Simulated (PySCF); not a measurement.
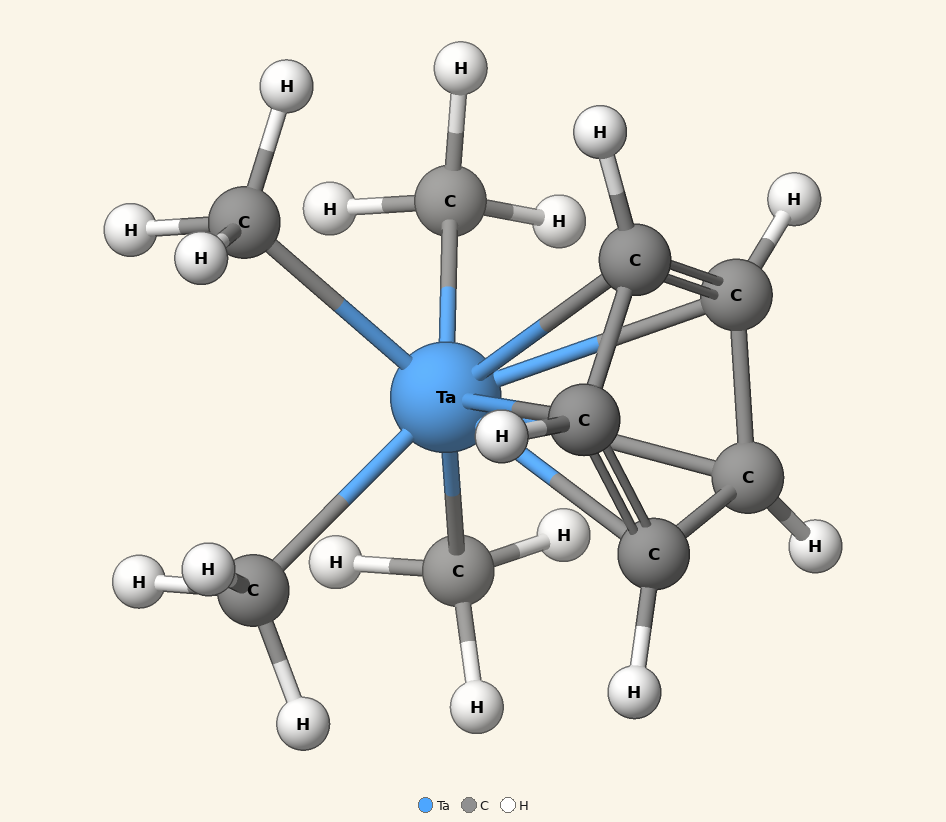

Charge 0, singlet. The computed structure is the end point of a PBE0-D3(BJ)/def2-SVP optimisation. No frequency run is at hand to confirm it as a minimum. Level of theory: B3LYP/def2-SVPD, gas phase, core potentials on Ta (PySCF 2.14.0). Excitations: vertical, linear response.

What does the calculation give?

The species is C9H17Ta (`[CH3][Ta+]1234([CH3])([CH3])([CH3])<-[cH]5[cH]->1[cH]->2[cH-]->3[cH]->45`).
- dipole moment: 2.64 D
- HOMO energy (Kohn–Sham orbital): −6.51 eV
- LUMO energy (Kohn–Sham orbital): −2.13 eV
- HOMO–LUMO gap: 4.38 eV
- mean static polarisability: 150.2 bohr³
- lowest vertical singlet excitation: 3.15 eV
- its oscillator strength: 0.013
- brightest of the 10 lowest singlets: 5.33 eV
- its oscillator strength: 0.02

Timing: the TDDFT B3LYP/def2-SVPD run behind this (27 atoms in its input) took 92 s on 2 threads of Intel Xeon 6975P-C, with a peak memory of 2.4 GiB. The host was shared, so the time is rough.
